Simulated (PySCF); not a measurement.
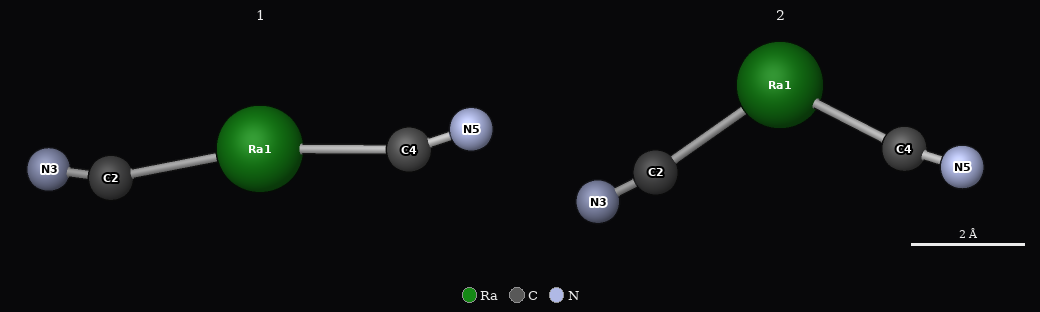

Two geometries of RaC2N2, drawn at one scale. One is the start of a relaxation, the other its converged end. Style: ball-and-stick. Shown at a tilt.

Level of theory: RKS TPSS, Ra CRENBL with ECP78, C def2-SVP, N def2-SVP; non-relativistic Hamiltonian with scalar-relativistic core potentials; density fitting (PySCF). Set-up: symmetry kept (C2v).

Q: Which geometry has the lower energy?

A: Structure 2 is the relaxed one. The start is a saddle point found before, displaced along its imaginary mode. The atom that moves furthest after the best rigid fit is Ra1 (1.18 Å). Largest moves by element: Ra 1.18 Å, N 0.85 Å, C 0.47 Å. Some distances before and after: Ra1–C2 2.837 → 2.739 Å, C2–N3 1.210 → 1.179 Å. Among the angles between lasting bonds that change: C2–Ra1–C4 168.9° → 118.7°, Ra1–C2–N3 161.8° → 171.1°. Over 30 geometry steps the energy falls by 0.334 eV. The largest force component goes from 2.9 to 0.0029 eV/Å.

Run time: the PySCF run behind this (5 atoms in its input) took 91 s (wall time) on 2 threads of Arm Neoverse V1. The host was shared with other jobs, which can slow a run.
